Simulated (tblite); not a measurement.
Run report: C$_{10}$H$_{16}$O$_{3}$, geometry relaxation

- system: C$_{10}$H$_{16}$O$_{3}$
- method: GFN2-xTB geometry optimisation, gas phase (tblite 0.8.0)

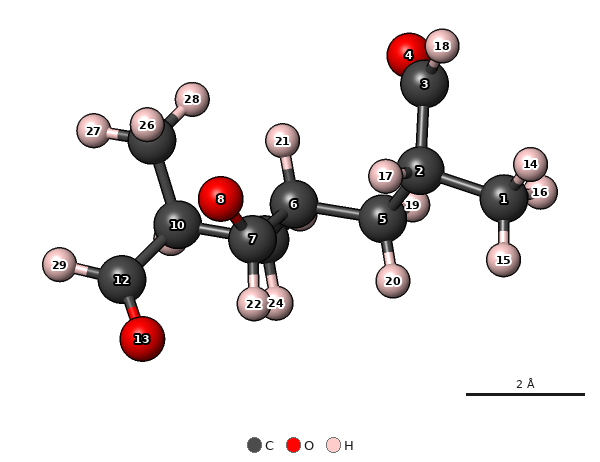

The structure as given in the input (ball-and-stick view, seen at a tilt; atoms are numbered from 1 in the order of the input). Bond lengths as drawn: C–C 1.51 to 1.55 Å, C–H 1.08 to 1.11 Å and C–O 1.22 to 1.25 Å.

### Summary

```json
{"quantity": "outcome", "value": "converged"}
{"quantity": "total energy", "value": "−1135.1839 eV"}
{"quantity": "hardware", "value": "1 CPU thread, shared host"}
{"quantity": "wall time", "value": "1.2 s"}
{"quantity": "peak memory", "value": "0.23 GiB"}
```

### The input
```
{"job": {"xc": "GFN2-xTB", "basis": "xTB", "kind": "relax"}, "charge": 0, "multiplicity": 1}
C      3.661000    -1.031300     0.131200
C      2.361200    -0.329700     0.563300
C      2.694500     1.128800     0.808100
O      2.247200     2.061000     0.113300
C      1.251000    -0.537000    -0.465100
C     -0.145200    -0.089100     0.020200
C     -0.606100    -1.059300     1.080900
O     -0.696800    -0.744000     2.272700
C     -1.129800    -0.031600    -1.151800
C     -2.554300     0.499100    -0.834400
C     -2.566600     1.764900     0.009000
C     -3.454000    -0.551700    -0.209100
O     -3.204100    -1.749100    -0.195800
H      4.451900    -0.887100     0.869400
H      3.490600    -2.096400     0.013100
H      4.011700    -0.624700    -0.808300
H      2.058400    -0.748400     1.541000
H      3.365100     1.332000     1.649500
H      1.510100     0.021600    -1.378600
H      1.214500    -1.594900    -0.746300
H     -0.068000     0.909200     0.485100
H     -0.817300    -2.090400     0.750300
H     -0.701000     0.643400    -1.904100
H     -1.215100    -1.025200    -1.623200
H     -3.027200     0.745600    -1.794400
H     -2.270200     1.566300     1.049700
H     -3.572200     2.193600     0.053600
H     -1.900400     2.530200    -0.405900
H     -4.408800    -0.177700     0.188400
```

The first line tells a small driver script what to run in tblite; the rest is the geometry in Å.

Launch command:
```bash
OMP_NUM_THREADS=1 python <driver script> task.json out
```

### Output
```
step      E/eV     max force
  0   -1134.93619    3.364
  1   -1134.93803    4.396
  2   -1135.11390    0.569
  3   -1135.12113    0.195
  4   -1135.12810    0.389
  5   -1135.13277    0.457
  6   -1135.13709    0.217
  7   -1135.14097    0.161
  8   -1135.14346    0.198
  9   -1135.14539    0.159
 10   -1135.14653    0.123
 11   -1135.14773    0.153
 12   -1135.14919    0.185
 13   -1135.15111    0.113
 14   -1135.15199    0.068
 15   -1135.15292    0.088
 16   -1135.15376    0.113
 17   -1135.15446    0.075
 18   -1135.15492    0.043
 19   -1135.15533    0.052
 20   -1135.15587    0.090
 21   -1135.15660    0.095
 22   -1135.15745    0.059
 23   -1135.15834    0.068
 24   -1135.15934    0.094
 25   -1135.16058    0.134
 26   -1135.16203    0.122
 27   -1135.16346    0.084
 28   -1135.16479    0.074
 29   -1135.16609    0.098
 30   -1135.16740    0.113
 31   -1135.16858    0.081
 32   -1135.16952    0.057
 33   -1135.17031    0.061
 34   -1135.17112    0.072
 35   -1135.17199    0.067
 36   -1135.17285    0.058
 37   -1135.17365    0.055
 38   -1135.17429    0.120
 39   -1135.17484    0.086
 40   -1135.17541    0.048
 41   -1135.17607    0.059
 42   -1135.17639    0.062
 43   -1135.17690    0.040
 44   -1135.17690    0.040
 45   -1135.17702    0.043
 46   -1135.17717    0.026
 47   -1135.17724    0.022
 48   -1135.17756    0.036
 49   -1135.17768    0.056
 50   -1135.17788    0.037
 51   -1135.17803    0.037
 52   -1135.17816    0.029
 53   -1135.17827    0.022
 54   -1135.17839    0.022
 55   -1135.17854    0.030
 56   -1135.17867    0.033
 57   -1135.17877    0.042
 58   -1135.17886    0.024
 59   -1135.17895    0.021
 60   -1135.17911    0.029
 61   -1135.17924    0.033
 62   -1135.17939    0.031
 63   -1135.17953    0.023
 64   -1135.17966    0.024
 65   -1135.17977    0.019
 66   -1135.17986    0.016
 67   -1135.17993    0.016
 68   -1135.18001    0.016
 69   -1135.18009    0.020
 70   -1135.18018    0.024
 71   -1135.18029    0.020
 72   -1135.18041    0.019
 73   -1135.18055    0.027
 74   -1135.18069    0.027
 75   -1135.18081    0.025
 76   -1135.18093    0.025
 77   -1135.18106    0.024
 78   -1135.18119    0.024
 79   -1135.18132    0.027
 80   -1135.18146    0.025
 81   -1135.18160    0.022
 82   -1135.18174    0.019
 83   -1135.18185    0.017
 84   -1135.18193    0.017
 85   -1135.18200    0.017
 86   -1135.18207    0.017
 87   -1135.18214    0.014
 88   -1135.18220    0.014
 89   -1135.18225    0.015
 90   -1135.18231    0.016
 91   -1135.18238    0.016
 92   -1135.18245    0.016
 93   -1135.18251    0.019
 94   -1135.18257    0.015
 95   -1135.18263    0.016
 96   -1135.18270    0.017
 97   -1135.18278    0.021
 98   -1135.18287    0.020
 99   -1135.18294    0.021
100   -1135.18300    0.021
101   -1135.18306    0.020
102   -1135.18314    0.023
103   -1135.18325    0.025
104   -1135.18338    0.028
105   -1135.18350    0.028
106   -1135.18359    0.022
107   -1135.18366    0.013
108   -1135.18371    0.011
109   -1135.18374    0.010
110   -1135.18376    0.011
111   -1135.18378    0.021
112   -1135.18379    0.008
113   -1135.18381    0.007
114   -1135.18382    0.011
115   -1135.18382    0.015
116   -1135.18384    0.008
117   -1135.18385    0.006
118   -1135.18386    0.006
119   -1135.18387    0.009
120   -1135.18388    0.007
121   -1135.18389    0.005
122   -1135.18390    0.008
123   -1135.18390    0.007
124   -1135.18391    0.005
125   -1135.18391    0.003
```

### Trajectory as extended XYZ (Å, eV, eV/Å), 8 of the 12 frames kept, from step=0 to step=125
```
29
Properties=species:S:1:pos:R:3:forces:R:3 step=0 energy=-1134.93619
C     3.6610   -1.0313    0.1312    0.0180   0.0940   0.2200
C     2.3612   -0.3297    0.5633    0.2130   0.0930   0.5510
C     2.6945    1.1288    0.8081   -1.6430   1.9980  -2.1510
O     2.2472    2.0610    0.1133    1.2350  -2.3150   1.8480
C     1.2510   -0.5370   -0.4651   -0.0510   0.1060  -0.4180
C    -0.1452   -0.0891    0.0202   -0.0880   0.0480   0.3250
C    -0.6061   -1.0593    1.0809    0.0000   0.8400   2.2650
O    -0.6968   -0.7440    2.2727    0.0870  -0.7540  -2.3610
C    -1.1298   -0.0316   -1.1518   -0.2170   0.0650  -0.4350
C    -2.5543    0.4991   -0.8344    0.1840  -0.3780   0.2210
C    -2.5666    1.7649    0.0090    0.0090   0.4630   0.5410
C    -3.4540   -0.5517   -0.2091    0.7690  -1.6890  -0.3970
O    -3.2041   -1.7491   -0.1958   -0.3680   1.7260   0.0660
H     4.4519   -0.8871    0.8694   -0.1430  -0.0210  -0.0170
H     3.4906   -2.0964    0.0131   -0.0170  -0.0440  -0.0030
H     4.0117   -0.6247   -0.8083    0.0040   0.0430  -0.2000
H     2.0584   -0.7484    1.5410    0.0180   0.0860  -0.2370
H     3.3651    1.3320    1.6495    0.0970  -0.0380   0.0220
H     1.5101    0.0216   -1.3786   -0.0940  -0.0170   0.2800
H     1.2145   -1.5949   -0.7463   -0.0340   0.0470   0.0910
H    -0.0680    0.9092    0.4851    0.0670  -0.2960  -0.1890
H    -0.8173   -2.0904    0.7503    0.0100   0.1580  -0.0050
H    -0.7010    0.6434   -1.9041   -0.0230  -0.0860   0.1140
H    -1.2151   -1.0252   -1.6232   -0.0530   0.2490   0.2630
H    -3.0272    0.7456   -1.7944   -0.0200  -0.1050  -0.0360
H    -2.2702    1.5663    1.0497    0.0190  -0.0030  -0.4040
H    -3.5722    2.1936    0.0536    0.1180  -0.1040  -0.1010
H    -1.9004    2.5302   -0.4059   -0.1170  -0.2770   0.0800
H    -4.4088   -0.1777    0.1884    0.0190   0.1110   0.0650
29
Properties=species:S:1:pos:R:3:forces:R:3 step=22 energy=-1135.15745
C     3.6328   -1.0247    0.1472    0.0080  -0.0180  -0.0100
C     2.3293   -0.3383    0.5724   -0.0150  -0.0440  -0.0150
C     2.6444    1.1215    0.7815   -0.0030  -0.0510   0.0240
O     2.2155    2.0306    0.1305   -0.0170   0.0500  -0.0060
C     1.2326   -0.5300   -0.4759   -0.0040   0.0060  -0.0220
C    -0.1444   -0.0580    0.0217    0.0250  -0.0230  -0.0140
C    -0.6129   -1.0238    1.0764   -0.0200   0.0200   0.0160
O    -0.7727   -0.7489    2.2340   -0.0320   0.0040   0.0150
C    -1.1186   -0.0181   -1.1609    0.0230   0.0010  -0.0110
C    -2.5261    0.4937   -0.8285    0.0090  -0.0040  -0.0050
C    -2.5485    1.7605    0.0263    0.0190   0.0200   0.0110
C    -3.3871   -0.5738   -0.2046   -0.0050  -0.0070  -0.0090
O    -3.1446   -1.7477   -0.1878    0.0120  -0.0090  -0.0030
H     4.4140   -0.8685    0.8871   -0.0030   0.0190   0.0020
H     3.4794   -2.0943    0.0333   -0.0320  -0.0130   0.0110
H     3.9681   -0.6225   -0.8062    0.0270  -0.0010  -0.0010
H     2.0052   -0.7567    1.5309    0.0230   0.0210   0.0460
H     3.3673    1.2949    1.6020    0.0110   0.0150   0.0160
H     1.5032    0.0487   -1.3613   -0.0150  -0.0030  -0.0150
H     1.1708   -1.5840   -0.7595    0.0210   0.0350   0.0040
H    -0.0436    0.9382    0.4607    0.0050  -0.0420  -0.0270
H    -0.7836   -2.0506    0.7022    0.0270   0.0180   0.0020
H    -0.6830    0.6266   -1.9257   -0.0040   0.0120  -0.0190
H    -1.2069   -1.0272   -1.5715   -0.0390   0.0200  -0.0260
H    -3.0180    0.7262   -1.7841   -0.0360  -0.0220   0.0010
H    -2.2270    1.5468    1.0412   -0.0110  -0.0140   0.0430
H    -3.5530    2.1750    0.0631   -0.0200  -0.0150   0.0160
H    -1.8868    2.5117   -0.3940    0.0350   0.0210  -0.0430
H    -4.3256   -0.1794    0.2313    0.0090   0.0030   0.0200
29
Properties=species:S:1:pos:R:3:forces:R:3 step=34 energy=-1135.17112
C     3.6159   -1.0454    0.1692   -0.0070  -0.0060   0.0010
C     2.3161   -0.3376    0.5666    0.0180   0.0320   0.0300
C     2.6222    1.1220    0.7961   -0.0080   0.0530  -0.0280
O     2.1429    2.0423    0.1953    0.0390  -0.0410   0.0370
C     1.2332   -0.5226   -0.4992    0.0390   0.0110  -0.0150
C    -0.1457   -0.0522   -0.0234   -0.0100  -0.0120   0.0000
C    -0.6471   -0.9923    1.0393    0.0100  -0.0170   0.0290
O    -0.9573   -0.6688    2.1532   -0.0220   0.0200  -0.0070
C    -1.1232   -0.0092   -1.2062   -0.0210   0.0120  -0.0080
C    -2.5214    0.4945   -0.8254   -0.0080   0.0100   0.0190
C    -2.5179    1.7573    0.0379    0.0110   0.0100   0.0020
C    -3.3220   -0.5956   -0.1608    0.0000  -0.0120   0.0150
O    -3.0584   -1.7652   -0.1953   -0.0470  -0.0140   0.0030
H     4.3923   -0.8760    0.9118   -0.0050   0.0050  -0.0150
H     3.4452   -2.1152    0.0869    0.0050  -0.0220   0.0060
H     3.9642   -0.6783   -0.7935    0.0170   0.0140   0.0100
H     1.9825   -0.7439    1.5287   -0.0440  -0.0180  -0.0030
H     3.3771    1.2925    1.5911   -0.0240  -0.0310  -0.0310
H     1.5138    0.0645   -1.3741    0.0320   0.0250  -0.0590
H     1.1824   -1.5713   -0.7964   -0.0070  -0.0320   0.0130
H    -0.0497    0.9496    0.4002    0.0050  -0.0030   0.0000
H    -0.6954   -2.0489    0.7176    0.0250  -0.0080  -0.0080
H    -0.6971    0.6376   -1.9743   -0.0090   0.0480   0.0090
H    -1.2314   -1.0112   -1.6283    0.0330  -0.0140   0.0190
H    -3.0653    0.7160   -1.7553    0.0150  -0.0060   0.0010
H    -2.1691    1.5328    1.0427   -0.0340   0.0090   0.0020
H    -3.5210    2.1735    0.1072    0.0200  -0.0210   0.0000
H    -1.8625    2.5080   -0.3965   -0.0180   0.0040  -0.0210
H    -4.2229   -0.2287    0.3667   -0.0020   0.0040  -0.0010
29
Properties=species:S:1:pos:R:3:forces:R:3 step=56 energy=-1135.17867
C     3.6174   -1.0579    0.1827    0.0000   0.0010   0.0030
C     2.3152   -0.3421    0.5569   -0.0050   0.0060   0.0010
C     2.6295    1.1135    0.7975    0.0090  -0.0100   0.0010
O     2.1521    2.0424    0.2106    0.0130   0.0110   0.0040
C     1.2413   -0.5154   -0.5212   -0.0070   0.0030   0.0080
C    -0.1348   -0.0416   -0.0376   -0.0010  -0.0030   0.0110
C    -0.6435   -0.9768    1.0276    0.0000  -0.0100  -0.0220
O    -1.0485   -0.6386    2.1058    0.0000   0.0090  -0.0090
C    -1.1272    0.0038   -1.2104    0.0160  -0.0020   0.0120
C    -2.5285    0.4866   -0.8131    0.0120  -0.0030  -0.0010
C    -2.5281    1.7573    0.0361   -0.0050   0.0030   0.0070
C    -3.3164   -0.6062   -0.1375   -0.0040   0.0100   0.0010
O    -3.0744   -1.7786   -0.2056    0.0020  -0.0330   0.0000
H     4.3825   -0.8826    0.9350    0.0040  -0.0060   0.0130
H     3.4490   -2.1288    0.1068   -0.0070  -0.0040  -0.0090
H     3.9860   -0.6956   -0.7743   -0.0100   0.0000  -0.0080
H     1.9574   -0.7504    1.5106   -0.0060   0.0010  -0.0060
H     3.3914    1.2674    1.5880   -0.0090  -0.0010  -0.0070
H     1.5303    0.0702   -1.3963    0.0000  -0.0080   0.0030
H     1.1821   -1.5660   -0.8141    0.0090   0.0070  -0.0120
H    -0.0382    0.9605    0.3852    0.0030   0.0040  -0.0050
H    -0.6105   -2.0442    0.7367    0.0010   0.0060   0.0130
H    -0.7189    0.6727   -1.9703   -0.0010  -0.0090   0.0060
H    -1.2194   -0.9962   -1.6414    0.0030   0.0100  -0.0050
H    -3.0811    0.6932   -1.7413   -0.0040  -0.0020  -0.0030
H    -2.1727    1.5439    1.0404    0.0080   0.0180   0.0090
H    -3.5335    2.1642    0.1122   -0.0140  -0.0030  -0.0110
H    -1.8856    2.5095   -0.4146   -0.0060   0.0040   0.0050
H    -4.1928   -0.2360    0.4277   -0.0020   0.0010   0.0040
29
Properties=species:S:1:pos:R:3:forces:R:3 step=68 energy=-1135.18001
C     3.6173   -1.0662    0.1834   -0.0010   0.0000   0.0010
C     2.3169   -0.3455    0.5556    0.0070  -0.0030  -0.0040
C     2.6454    1.1070    0.7966   -0.0080   0.0040   0.0010
O     2.1886    2.0406    0.2008    0.0020  -0.0020  -0.0010
C     1.2441   -0.5089   -0.5250    0.0060  -0.0010   0.0060
C    -0.1296   -0.0368   -0.0351    0.0040   0.0090  -0.0030
C    -0.6392   -0.9707    1.0296   -0.0010   0.0060   0.0110
O    -1.0659   -0.6286    2.0982   -0.0010   0.0050  -0.0050
C    -1.1246    0.0082   -1.2047   -0.0120   0.0050   0.0000
C    -2.5286    0.4835   -0.8071   -0.0130  -0.0020   0.0000
C    -2.5467    1.7614    0.0326   -0.0030  -0.0080  -0.0050
C    -3.3144   -0.6130   -0.1328    0.0010   0.0030  -0.0040
O    -3.0781   -1.7862   -0.2124    0.0130   0.0060   0.0020
H     4.3774   -0.9022    0.9440    0.0000  -0.0090  -0.0080
H     3.4445   -2.1358    0.0951   -0.0100   0.0100  -0.0070
H     3.9926   -0.6949   -0.7679   -0.0010  -0.0120   0.0050
H     1.9533   -0.7541    1.5070    0.0010   0.0080  -0.0070
H     3.3993    1.2541    1.5952    0.0020  -0.0060   0.0070
H     1.5337    0.0825   -1.3963    0.0000  -0.0030   0.0140
H     1.1833   -1.5567   -0.8278    0.0070   0.0060   0.0020
H    -0.0329    0.9655    0.3873   -0.0030   0.0130   0.0010
H    -0.5869   -2.0396    0.7499   -0.0040  -0.0120  -0.0010
H    -0.7192    0.6795   -1.9638   -0.0050   0.0010   0.0010
H    -1.2142   -0.9907   -1.6388    0.0030   0.0040   0.0000
H    -3.0808    0.6809   -1.7380   -0.0020  -0.0040   0.0000
H    -2.1895    1.5674    1.0406    0.0070  -0.0060  -0.0110
H    -3.5604    2.1500    0.1007    0.0060   0.0020   0.0020
H    -1.9174    2.5212   -0.4243   -0.0040  -0.0070   0.0010
H    -4.1876   -0.2441    0.4391    0.0120  -0.0040   0.0000
29
Properties=species:S:1:pos:R:3:forces:R:3 step=90 energy=-1135.18231
C     3.5992   -1.0980    0.1764   -0.0070   0.0010   0.0000
C     2.3194   -0.3466    0.5599   -0.0070   0.0110   0.0040
C     2.6817    1.0961    0.8094    0.0120  -0.0030   0.0030
O     2.2695    2.0396    0.1972   -0.0120   0.0090   0.0000
C     1.2447   -0.4774   -0.5225   -0.0050  -0.0030   0.0000
C    -0.1276   -0.0039   -0.0326   -0.0020   0.0030   0.0050
C    -0.6383   -0.9320    1.0376    0.0050  -0.0020  -0.0110
O    -1.1021   -0.5818    2.0879    0.0060   0.0090   0.0070
C    -1.1214    0.0277   -1.2055    0.0080  -0.0010   0.0030
C    -2.5359    0.4688   -0.8084    0.0040  -0.0010  -0.0070
C    -2.5802    1.7547    0.0151    0.0020   0.0030  -0.0010
C    -3.2857   -0.6424   -0.1193    0.0000  -0.0070   0.0020
O    -3.0297   -1.8107   -0.2103    0.0040  -0.0100  -0.0010
H     4.3598   -0.9835    0.9448    0.0010   0.0010   0.0020
H     3.3869   -2.1567    0.0550    0.0040  -0.0120   0.0080
H     3.9933   -0.7157   -0.7625   -0.0010   0.0070  -0.0030
H     1.9482   -0.7533    1.5086   -0.0050  -0.0060  -0.0040
H     3.4156    1.2247    1.6297    0.0020  -0.0090   0.0000
H     1.5414    0.1270   -1.3818    0.0080  -0.0040  -0.0030
H     1.1738   -1.5187   -0.8429    0.0060  -0.0090  -0.0120
H    -0.0357    1.0021    0.3832    0.0050   0.0070  -0.0020
H    -0.5523   -2.0046    0.7791   -0.0020   0.0050   0.0040
H    -0.7280    0.7115   -1.9596   -0.0050   0.0020   0.0000
H    -1.1867   -0.9704   -1.6454   -0.0010   0.0000   0.0020
H    -3.0973    0.6391   -1.7389   -0.0040   0.0020  -0.0110
H    -2.1982    1.5838    1.0178   -0.0050  -0.0030   0.0030
H    -3.6033    2.1143    0.0961   -0.0010   0.0030   0.0060
H    -1.9814    2.5259   -0.4627    0.0000   0.0100   0.0010
H    -4.1495   -0.2916    0.4762   -0.0090  -0.0020   0.0070
29
Properties=species:S:1:pos:R:3:forces:R:3 step=102 energy=-1135.18314
C     3.5895   -1.1095    0.1790    0.0000  -0.0030  -0.0050
C     2.3130   -0.3518    0.5604    0.0160  -0.0040  -0.0030
C     2.6881    1.0857    0.8187   -0.0080   0.0100  -0.0010
O     2.2765    2.0375    0.2188   -0.0030   0.0040   0.0060
C     1.2438   -0.4683   -0.5292    0.0210  -0.0070   0.0050
C    -0.1253    0.0137   -0.0396    0.0170   0.0010  -0.0030
C    -0.6305   -0.9053    1.0404   -0.0070   0.0070   0.0050
O    -1.0844   -0.5462    2.0923    0.0050   0.0010   0.0000
C    -1.1212    0.0358   -1.2097   -0.0010   0.0030  -0.0040
C    -2.5391    0.4633   -0.8102   -0.0090  -0.0010  -0.0010
C    -2.5917    1.7499    0.0120    0.0030   0.0030   0.0040
C    -3.2735   -0.6558   -0.1160   -0.0010  -0.0100   0.0000
O    -3.0038   -1.8210   -0.2097   -0.0010  -0.0080   0.0010
H     4.3505   -0.9976    0.9482   -0.0100  -0.0040  -0.0140
H     3.3745   -2.1680    0.0565    0.0030   0.0040   0.0080
H     3.9832   -0.7258   -0.7598    0.0120  -0.0100   0.0090
H     1.9323   -0.7603    1.5048    0.0040  -0.0010  -0.0070
H     3.4317    1.2012    1.6320    0.0000  -0.0030   0.0050
H     1.5512    0.1375   -1.3843   -0.0080  -0.0010   0.0070
H     1.1673   -1.5075   -0.8563   -0.0010   0.0000   0.0000
H    -0.0272    1.0227    0.3675   -0.0070   0.0060  -0.0010
H    -0.5499   -1.9796    0.7887    0.0000  -0.0040   0.0040
H    -0.7364    0.7231   -1.9647    0.0000   0.0030  -0.0080
H    -1.1760   -0.9634   -1.6483   -0.0130   0.0000  -0.0020
H    -3.1039    0.6252   -1.7401   -0.0110   0.0060  -0.0050
H    -2.2021    1.5809    1.0119   -0.0050   0.0040   0.0130
H    -3.6166    2.1029    0.0999   -0.0030  -0.0120  -0.0010
H    -2.0019    2.5268   -0.4677    0.0030   0.0040  -0.0070
H    -4.1379   -0.3179    0.4864    0.0040   0.0110  -0.0060
29
Properties=species:S:1:pos:R:3:forces:R:3 step=125 energy=-1135.18391
C     3.5856   -1.1263    0.1793   -0.0010   0.0010   0.0000
C     2.3157   -0.3556    0.5553   -0.0010   0.0010   0.0020
C     2.6950    1.0776    0.8320    0.0010   0.0000   0.0000
O     2.2765    2.0398    0.2540    0.0000   0.0010   0.0010
C     1.2485   -0.4572   -0.5379    0.0000   0.0010   0.0010
C    -0.1191    0.0328   -0.0501    0.0000   0.0000   0.0000
C    -0.6204   -0.8734    1.0427    0.0000   0.0000   0.0000
O    -1.0690   -0.5023    2.0927   -0.0010   0.0010   0.0000
C    -1.1215    0.0431   -1.2158    0.0010  -0.0010   0.0000
C    -2.5423    0.4570   -0.8105    0.0010   0.0000  -0.0010
C    -2.6076    1.7431    0.0118    0.0010  -0.0010   0.0000
C    -3.2636   -0.6688   -0.1133    0.0000   0.0020   0.0000
O    -2.9849   -1.8319   -0.2058    0.0010  -0.0010   0.0000
H     4.3445   -1.0201    0.9508    0.0000   0.0000   0.0000
H     3.3602   -2.1830    0.0611    0.0010   0.0000  -0.0010
H     3.9891   -0.7515   -0.7587    0.0000   0.0000  -0.0010
H     1.9263   -0.7672    1.4949    0.0000  -0.0010   0.0030
H     3.4450    1.1789    1.6416    0.0010  -0.0020  -0.0010
H     1.5615    0.1503   -1.3893   -0.0010   0.0000  -0.0010
H     1.1643   -1.4944   -0.8696    0.0010   0.0010  -0.0010
H    -0.0200    1.0466    0.3451   -0.0010   0.0000  -0.0010
H    -0.5418   -1.9508    0.8034    0.0020  -0.0010   0.0020
H    -0.7470    0.7316   -1.9752    0.0000  -0.0010  -0.0010
H    -1.1716   -0.9576   -1.6517   -0.0010  -0.0010   0.0000
H    -3.1131    0.6135   -1.7380   -0.0020   0.0020   0.0000
H    -2.2119    1.5817    1.0108    0.0010   0.0000   0.0010
H    -3.6379    2.0794    0.1036    0.0000   0.0000   0.0010
H    -2.0320    2.5282   -0.4720    0.0010   0.0010  -0.0010
H    -4.1286   -0.3356    0.4909   -0.0020  -0.0010  -0.0010
```

Hardware: one thread of Arm Neoverse V2. The machine was shared with other jobs.
